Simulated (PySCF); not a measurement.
## Two runs on SF$_{4}$

System: SF$_{4}$.
Method of the first run: TDDFT HF/def2-SVPD, vertical, gas phase, core orbitals frozen in the response (PySCF 2.14.0).

The geometry comes from this level: PBE0-D3(BJ)/def2-SVP. Text and figures count atoms from 1; the logs count them from 0 in places.

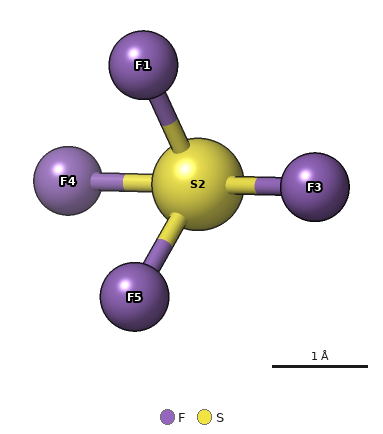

Fig. 1: The structure as given in the input (ball-and-stick view, seen at a tilt; atoms are numbered from 1 in the order of the input).

## Input, the first run
```
{"job": {"kind": "uv", "xc": "HF", "basis": "def2-SVPD", "ip": true}, "charge": 0, "multiplicity": 1}
F     -0.036732     1.316753    -0.255666
S     -0.296963    -0.138762     0.303246
F     -1.327699    -0.368460    -0.975097
F      0.881515     0.160110     1.430062
F      0.779879    -0.969640    -0.502545
```

The first line tells a small driver script what to run in PySCF; the rest is the geometry in Å.

Hardware: 1 CPU thread, shared host.

## Output (the first run)
```
final grid: 58168 points
cycle   1  E = -794.5462181884  dE =  8.489e-01  |g| = 9.565e-01  |ddm| = 2.671e+00
cycle   2  E = -794.6703718895  dE = -1.242e-01  |g| = 6.017e-01  |ddm| = 1.387e+00
cycle   3  E = -794.7312176869  dE = -6.085e-02  |g| = 7.125e-02  |ddm| = 4.813e-01
cycle   4  E = -794.7326801613  dE = -1.462e-03  |g| = 2.225e-02  |ddm| = 9.931e-02
cycle   5  E = -794.7329827946  dE = -3.026e-04  |g| = 6.952e-03  |ddm| = 5.919e-02
cycle   6  E = -794.7330123833  dE = -2.959e-05  |g| = 3.439e-03  |ddm| = 1.993e-02
cycle   7  E = -794.7330175217  dE = -5.138e-06  |g| = 5.502e-04  |ddm| = 9.012e-03
cycle   8  E = -794.7330177055  dE = -1.838e-07  |g| = 8.316e-05  |ddm| = 1.836e-03
cycle   9  E = -794.7330177094  dE = -3.838e-09  |g| = 1.879e-05  |ddm| = 2.015e-04
cycle  10  E = -794.7330177096  dE = -1.999e-10  |g| = 5.148e-06  |ddm| = 4.454e-05
converged SCF energy = -794.7330177096

Static polarisability (au): isotropic 25.841, principal 21.412 25.465 30.645

Singlet excitations
state   eV       nm        f      main configurations
  1   7.6640    161.8   0.08940   H->L 0.80, H->L+4 0.17
  2   9.9835    124.2   0.09346   H->L+5 0.41, H->L+1 0.33, H->L+2 0.11
  3  10.9444    113.3   0.11911   H->L+11 0.28, H-1->L 0.26, H->L+3 0.21
  4  11.1537    111.2   0.00000   H-2->L 0.54, H-2->L+4 0.13
  5  11.5080    107.7   0.00111   H->L+1 0.55, H->L+2 0.22, H->L+5 0.08
  6  11.7321    105.7   0.33903   H->L+3 0.33, H-1->L 0.31, H->L+11 0.10
  7  11.9947    103.4   0.01285   H-4->L 0.61, H-4->L+4 0.11
  8  12.0748    102.7   0.00001   H-5->L 0.41, H-5->L+4 0.14, H-3->L 0.09
  9  12.3299    100.6   0.00359   H-4->L 0.19, H-6->L 0.18, H->L+4 0.18
 10  12.4219     99.8   0.00054   H-3->L 0.64, H-5->L 0.12, H-3->L+4 0.11

Triplet excitations (Tamm-Dancoff, eV): 4.7978 8.8390 9.1282 10.4054
Vertical ionisation energy (delta-SCF) = 12.4511 eV
```

The input of the second run differs as follows (lines with − go, lines with + come):
```diff
-"xc": "HF"
+"xc": "LDA"
```

How does the second run compare with the first run?

The total energies belong to different methods, so their difference says nothing on which is more stable or more accurate. The HOMO goes from −14.22 to −8.79 eV. The LUMO goes from 1.21 to −3.70 eV. The dipole moment goes from 1.03 to 0.77 D. The lowest excitation goes from 7.66 to 5.87 eV. The strongest computed line goes from 11.73 to 5.87 eV (the strongest in each run, whichever transition that is). The method changes from HF to LDA. Exact exchange removes part of the self-interaction error of semilocal functionals, which pushes filled and empty levels apart. The SCF takes 14 iterations against 10.

## Output (the second run)
```
coarse grid: 5968 points
cycle   1  E = -793.0412543635  dE =  9.253e-01  |g| = 9.335e-01  |ddm| = 2.643e+00
cycle   2  E = -792.1736276447  dE =  8.676e-01  |g| = 2.431e+00  |ddm| = 2.399e+00
cycle   3  E = -793.1885138989  dE = -1.015e+00  |g| = 3.232e-01  |ddm| = 1.707e+00
cycle   4  E = -793.2030018032  dE = -1.449e-02  |g| = 1.446e-01  |ddm| = 3.047e-01
cycle   5  E = -793.2062906336  dE = -3.289e-03  |g| = 2.730e-02  |ddm| = 1.165e-01
cycle   6  E = -793.2064307794  dE = -1.401e-04  |g| = 5.119e-03  |ddm| = 2.928e-02
cycle   7  E = -793.2064364098  dE = -5.630e-06  |g| = 1.360e-03  |ddm| = 5.646e-03
final grid: 58168 points
cycle   8  E = -793.2443795147  dE = -8.068e-06  |g| = 4.793e-03  |ddm| = 1.245e-02
cycle   9  E = -793.2443604742  dE =  1.904e-05  |g| = 1.157e-02  |ddm| = 1.080e-02
cycle  10  E = -793.2443831823  dE = -2.271e-05  |g| = 1.051e-03  |ddm| = 8.086e-03
cycle  11  E = -793.2443833403  dE = -1.580e-07  |g| = 3.866e-04  |ddm| = 9.320e-04
cycle  12  E = -793.2443833651  dE = -2.480e-08  |g| = 7.848e-05  |ddm| = 3.266e-04
cycle  13  E = -793.2443833661  dE = -9.825e-10  |g| = 3.961e-05  |ddm| = 8.042e-05
cycle  14  E = -793.2443833664  dE = -2.560e-10  |g| = 5.085e-06  |ddm| = 2.928e-05
converged SCF energy = -793.2443833664

Static polarisability (au): isotropic 30.415, principal 25.650 29.345 36.250

Singlet excitations
state   eV       nm        f      main configurations
  1   5.8716    211.2   0.02638   H->L 0.95
  2   6.7528    183.6   0.00000   H-2->L 1.00
  3   6.7936    182.5   0.01401   H-1->L 0.96
  4   7.1773    172.7   0.02569   H->L+1 0.99
  5   7.5328    164.6   0.00135   H-3->L 0.95
  6   7.5353    164.5   0.00719   H-4->L 0.96
  7   8.4184    147.3   0.00000   H-1->L+1 0.97
  8   8.6632    143.1   0.01176   H-5->L 0.97
  9   8.7490    141.7   0.00014   H-2->L+1 0.87, H->L+2 0.12
 10   8.7554    141.6   0.00000   H-6->L 0.97

Triplet excitations (Tamm-Dancoff, eV): 4.6415 6.3369 6.5913 6.7255
Vertical ionisation energy (delta-SCF) = 12.7862 eV
Vertical electron affinity (delta-SCF) = 0.1399 eV
```

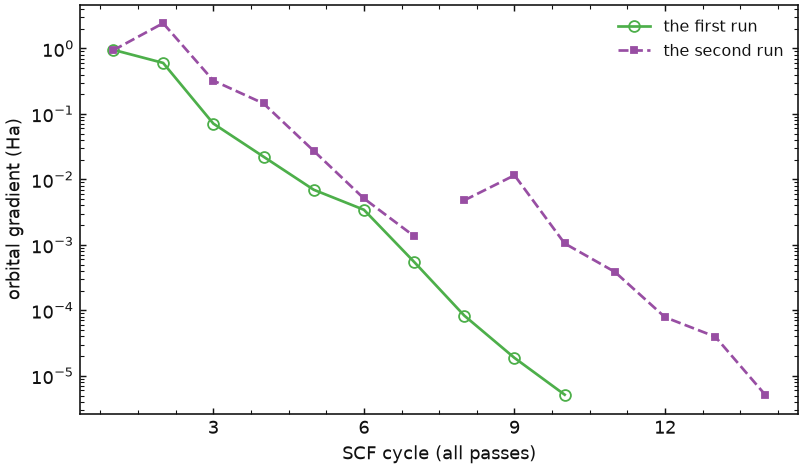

Fig. 2: Convergence of the two runs: orbital gradient against the SCF cycle. A break in a curve parts two SCF passes (coarse and final grid). The first run takes 10 cycles in all, and the second run takes 14.

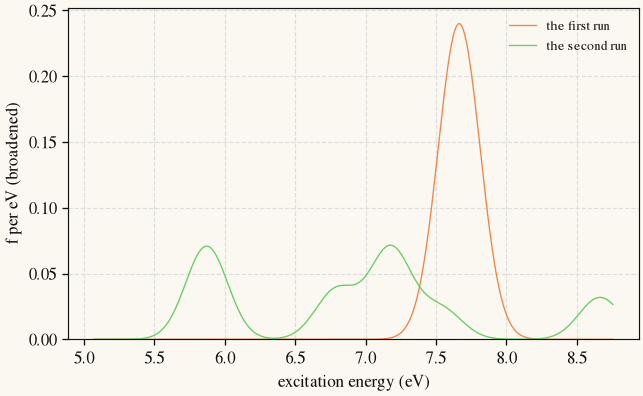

Fig. 3: Absorption of the two runs from their computed states, each broadened by a Gaussian of 0.35 eV full width; the range ends where the shorter list of states ends.

## The two runs side by side

```csv
quantity,the first run,the second run
outcome,converged,converged
total energy (hartree),−794.733018,−793.244383
HOMO (eV),−14.22,−8.79
LUMO (eV),1.21,−3.70
dipole moment (D),1.03,0.77
lowest excitation (eV),7.66,5.87
SCF iterations,10,14
strongest computed line (eV),11.73,5.87
basis functions,119,119
wall time (shared host),4.2 s,12 s
```
